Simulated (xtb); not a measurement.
Run report: C₄H₁₁N, geometry relaxation (part 1 of 3)

C₄H₁₁N, computed with GFN2-xTB (xtb 6.7.1 later snapshot).

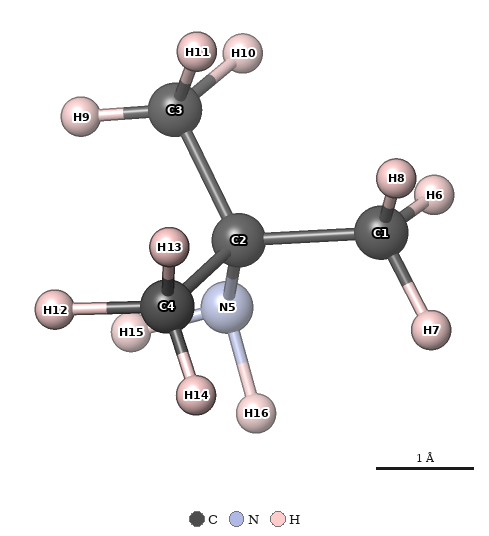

The starting structure (ball-and-stick view, seen at a tilt; atoms are numbered from 1 in the order of the input). Bond lengths as drawn: C–C 1.50 to 1.53 Å, C–H 0.99 to 1.21 Å, C–N 1.45 Å and H–N 1.05 to 1.14 Å.

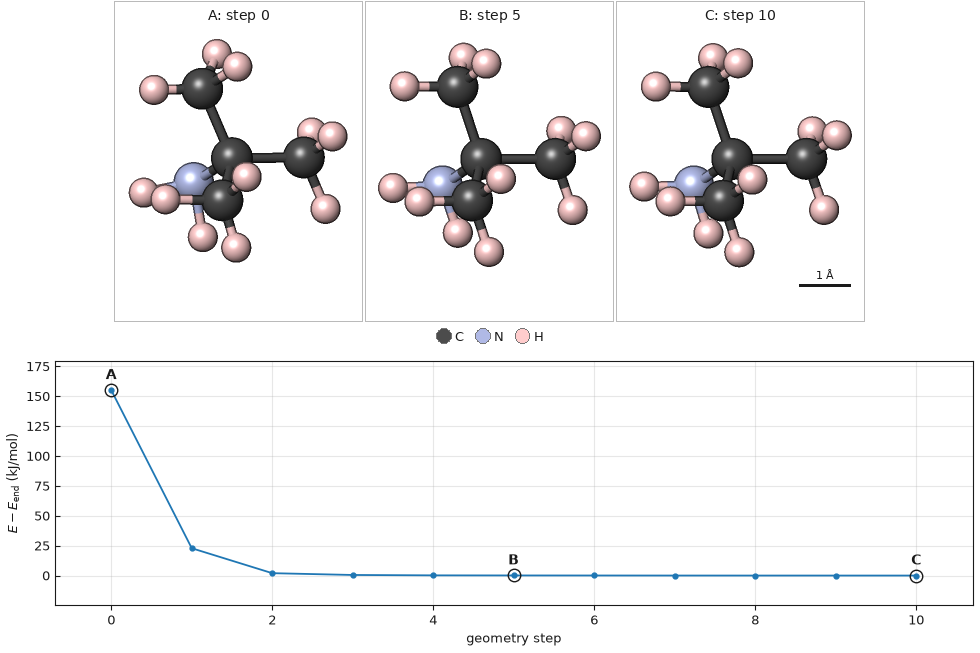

Frames of the relaxation (ball-and-stick view, seen at an oblique angle) above the curves, on which the letters mark them (steps are counted from 0).

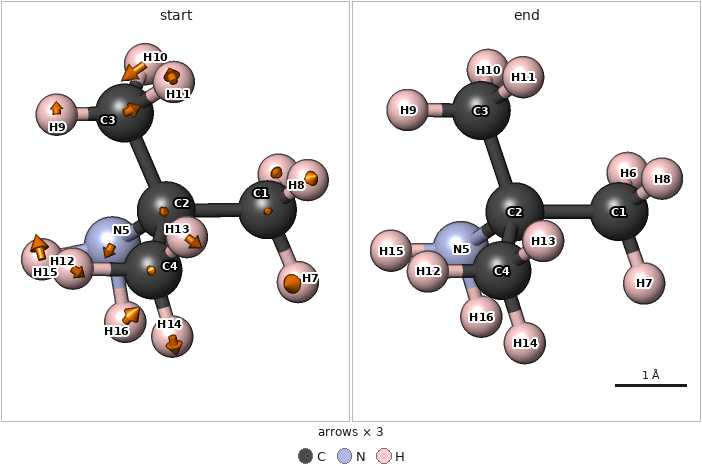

Before (left) and after (right) the relaxation, at one scale (ball-and-stick view, seen at an oblique angle). The orange arrows give the displacements, magnified 3 times. Over 10 geometry steps the energy falls by 155.1 kJ/mol. The largest moves after the best rigid fit, 0.14 Å, are those of H7 and H10. Largest moves by element: H 0.14 Å, C 0.10 Å, N 0.08 Å. Among the contacts that change: C3–H10 1.212 → 1.086 Å, N5–H16 1.137 → 1.014 Å, C4–H14 0.985 → 1.089 Å, C4–H12 1.186 → 1.089 Å. Among the angles that change: H15–N5–H16 91.1° → 107.8°, H9–C3–H10 117.4° → 108.4°, H10–C3–H11 100.7° → 109.1°. (Atoms are counted from 1 in the order of the input.)

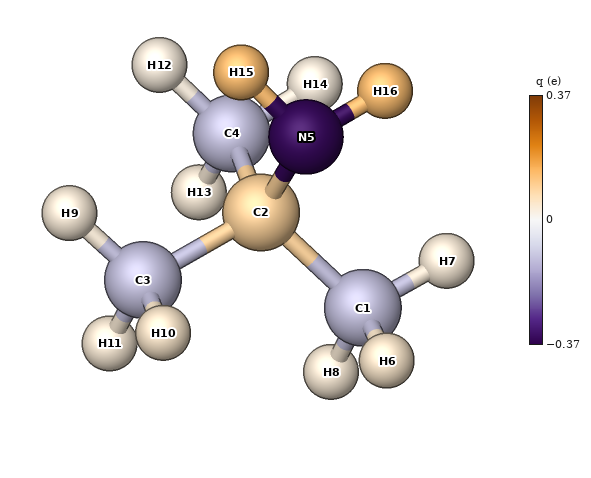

Mulliken charges, as the colour of each atom (ball-and-stick view, seen at a tilt; atoms are numbered from 1 in the order of the input). By element: C −0.11 to +0.10, N −0.35 and H +0.03 to +0.13 e.

These pictures come from the run below.

### The input (input.xyz)
```
16

C     -0.230940     0.676770    -1.346320
C     -0.036440     0.071970     0.012410
C      1.351390     0.295360     0.605610
C     -0.336280    -1.396670     0.014770
N     -0.900050     0.827660     0.904610
H     -0.109390     1.683780    -1.375420
H     -1.284460     0.574300    -1.769970
H      0.418850     0.256690    -1.994960
H      1.458850    -0.090460     1.519220
H      1.617720     1.468980     0.461250
H      2.049480    -0.181390    -0.181220
H     -0.156120    -1.855550     1.093940
H      0.402950    -1.916640    -0.560030
H     -1.246660    -1.641230    -0.272390
H     -0.968150     0.388260     1.852080
H     -2.012930     0.676870     0.729960
```

### File xcontrol
```
$opt
   hessian=old
$end
```

Command:
```bash
xtb input.xyz -I xcontrol --opt tight --gfn2 -u 0 > input.out
```

### Output
```
* xtb version 6.7.1
   ID    Z sym.   atoms
    1    6 C      1-4
    2    7 N      5
    3    1 H      6-16

           -------------------------------------------------
          |                Calculation Setup                |
           -------------------------------------------------

          program call               : xtb input.xyz -I xcontrol --opt tight --gfn2 -u 0
          coordinate file            : input.xyz
          omp threads                :                     1

           -------------------------------------------------
          |                 G F N 2 - x T B                 |
           -------------------------------------------------

      * Hamiltonian:
        H0-scaling (s, p, d)           1.850000    2.230000    2.230000
        zeta-weighting                 0.500000
      * Dispersion:
        s8                             2.700000
        a1                             0.520000
        a2                             5.000000
        s9                             5.000000
      * Repulsion:
        kExp                           1.500000    1.000000
        rExp                           1.000000
      * Coulomb:
        alpha                          2.000000
        third order                    shell-resolved
        anisotropic                    true
        a3                             3.000000
        a5                             4.000000
        cn-shift                       1.200000
        cn-exp                         4.000000
        max-rad                        5.000000

          ...................................................
          :                      SETUP                      :
          :.................................................:
          :  # basis functions                  31          :
          :  # atomic orbitals                  31          :
          :  # shells                           21          :
          :  # electrons                        32          :
          :  max. iterations                   250          :
          :  Hamiltonian                  GFN2-xTB          :
          :  restarted?                      false          :
          :  GBSA solvation                  false          :
          :  PC potential                    false          :
          :  electronic temp.          300.0000000     K    :
          :  accuracy                    1.0000000          :
          :  -> integral cutoff          0.2500000E+02      :
          :  -> integral neglect         0.1000000E-07      :
          :  -> SCF convergence          0.1000000E-05 Eh   :
          :  -> wf. convergence          0.1000000E-03 e    :
          :  Broyden damping             0.4000000          :
          :  net charge                          0          :
          :  unpaired electrons                  0          :
          ...................................................

 iter      E             dE          RMSdq      gap      omega  full diag
   1    -17.2702622 -0.172703E+02  0.255E+00    9.26       0.0  T
   2    -17.2973254 -0.270632E-01  0.144E+00    9.54       1.0  T
   3    -17.2980998 -0.774388E-03  0.641E-01    9.49       1.0  T
   4    -17.2982456 -0.145756E-03  0.174E-01    9.39       1.0  T
   5    -17.2983656 -0.119973E-03  0.605E-02    9.38       1.0  T
   6    -17.2983668 -0.121889E-05  0.172E-02    9.38       1.5  T
   7    -17.2983672 -0.407016E-06  0.294E-03    9.39       8.5  T
   8    -17.2983672 -0.101812E-07  0.109E-03    9.39      22.9  T
   9    -17.2983672 -0.189067E-08  0.231E-04    9.39     108.2  T
  10    -17.2983672 -0.308624E-10  0.512E-05    9.39     488.5  T

   *** convergence criteria satisfied after 10 iterations ***

         #    Occupation            Energy/Eh            Energy/eV
      -------------------------------------------------------------
         1        2.0000           -0.6390118             -17.3884
       ...           ...                  ...                  ...
        10        2.0000           -0.4644910             -12.6394
        11        2.0000           -0.4537227             -12.3464
        12        2.0000           -0.4478194             -12.1858
        13        2.0000           -0.4370774             -11.8935
        14        2.0000           -0.4321196             -11.7586
        15        2.0000           -0.4245639             -11.5530
        16        2.0000           -0.3646314              -9.9221 (HOMO)
        17                         -0.0196966              -0.5360 (LUMO)
        18                          0.0346378               0.9425
        19                          0.0445927               1.2134
        20                          0.0501926               1.3658
        21                          0.0981336               2.6704
       ...                                ...                  ...
        31                          0.4373049              11.8997
      -------------------------------------------------------------
                  HL-Gap            0.3449348 Eh            9.3862 eV
             Fermi-level           -0.1921640 Eh           -5.2290 eV

 SCC (total)                   0 d,  0 h,  0 min,  0.005 sec
 SCC setup                      ...        0 min,  0.000 sec (  1.386%)
 Dispersion                     ...        0 min,  0.000 sec (  1.280%)
 classical contributions        ...        0 min,  0.000 sec (  0.215%)
 integral evaluation            ...        0 min,  0.001 sec ( 12.100%)
 iterations                     ...        0 min,  0.002 sec ( 52.601%)
 molecular gradient             ...        0 min,  0.001 sec ( 30.284%)
 printout                       ...        0 min,  0.000 sec (  1.909%)

         :::::::::::::::::::::::::::::::::::::::::::::::::::::
         ::                     SUMMARY                     ::
         :::::::::::::::::::::::::::::::::::::::::::::::::::::
         :: total energy             -17.032001063745 Eh    ::
         :: gradient norm              0.272373452534 Eh/a0 ::
         :: HOMO-LUMO gap              9.386154462976 eV    ::
         ::.................................................::
         :: SCC energy               -17.298348708704 Eh    ::
         :: -> isotropic ES            0.014224479940 Eh    ::
         :: -> anisotropic ES          0.007050898405 Eh    ::
         :: -> anisotropic XC          0.013741232084 Eh    ::
         :: -> dispersion             -0.008778355069 Eh    ::
         :: repulsion energy           0.266347644959 Eh    ::
         :: add. restraining           0.000000000000 Eh    ::
         :: total charge              -0.000000000000 e     ::
         :::::::::::::::::::::::::::::::::::::::::::::::::::::

      -----------------------------------------------------------
     |                   =====================                   |
     |                        A N C O P T                        |
     |                   =====================                   |
     |               Approximate Normal Coordinate               |
     |                Rational Function Optimizer                |
      -----------------------------------------------------------

          ...................................................
          :                      SETUP                      :
          :.................................................:
          :   optimization level             tight          :
          :   max. optcycles                   200          :
          :   ANC micro-cycles                  20          :
          :   degrees of freedom                42          :
          :.................................................:
          :   RF solver                   davidson          :
          :   write xtbopt.log                true          :
          :   linear?                        false          :
          :   energy convergence         0.1000000E-05 Eh   :
          :   grad. convergence          0.8000000E-03 Eh/α :
          :   maximum RF displ.          1.0000000          :
          :   Hlow (freq-cutoff)         0.1000000E-01      :
          :   Hmax (freq-cutoff)         5.0000000          :
          :   S6 in model hess.         20.0000000          :
          ...................................................

generating ANC from exact Hessian ...
Using Lindh-Hessian (1995)
 Shifting diagonal of input Hessian by    1.4722091938140468E-003
 Lowest  eigenvalues of input Hessian
    0.000000    0.000000    0.000000    0.000000    0.000000    0.000000
    0.010000    0.011543    0.012070    0.013190    0.014062    0.015341
    0.017797    0.021675    0.024608    0.038222    0.048375    0.054164
 Highest eigenvalues
    1.197464    1.332793    1.371280    1.445917    1.472992    1.511382

........................................................................
.............................. CYCLE    1 ..............................
........................................................................

 iter      E             dE          RMSdq      gap      omega  full diag
   1    -17.2983672 -0.172984E+02  0.187E-05    9.39       0.0  T
   2    -17.2983672 -0.117240E-12  0.111E-05    9.39    2253.8  T
   3    -17.2983672 -0.142109E-13  0.161E-06    9.39   15525.1  T
     SCC iter.                  ...        0 min,  0.001 sec
     gradient                   ...        0 min,  0.001 sec
 * total energy  :   -17.0320011 Eh     change       -0.1467271E-11 Eh
   gradient norm :     0.2723734 Eh/α   predicted     0.0000000E+00 (-100.00%)
   displ. norm   :     0.3510755 α      lambda       -0.7583582E-01
   maximum displ.:     0.1326141 α      in ANC's #38, #20, #25, ...

........................................................................
.............................. CYCLE    2 ..............................
........................................................................

 iter      E             dE          RMSdq      gap      omega  full diag
   1    -17.3177272 -0.173177E+02  0.520E-01   10.60       0.0  T
   2    -17.3178612 -0.133988E-03  0.303E-01   10.60       1.0  T
   3    -17.3178708 -0.967366E-05  0.484E-02   10.60       1.0  T
   4    -17.3178761 -0.528019E-05  0.145E-02   10.60       1.7  T
   5    -17.3178763 -0.160056E-06  0.614E-03   10.60       4.1  T
   6    -17.3178764 -0.106022E-06  0.146E-03   10.60      17.1  T
   7    -17.3178764 -0.389065E-08  0.376E-04   10.60      66.5  T
   8    -17.3178764 -0.167404E-09  0.585E-05   10.60     427.3  T
     SCC iter.                  ...        0 min,  0.002 sec
     gradient                   ...        0 min,  0.001 sec
 * total energy  :   -17.0823655 Eh     change       -0.5036440E-01 Eh
   gradient norm :     0.0964432 Eh/α   predicted    -0.4259144E-01 ( -15.43%)
   displ. norm   :     0.2358811 α      lambda       -0.1651527E-01
   maximum displ.:     0.0834861 α      in ANC's #33, #31, #3, ...

........................................................................
.............................. CYCLE    3 ..............................
........................................................................
```

Timing: the xtb run behind this (16 atoms in its input) needed 0.07 s on one thread of Arm Neoverse V2. The host was shared with other jobs, which can slow a run.
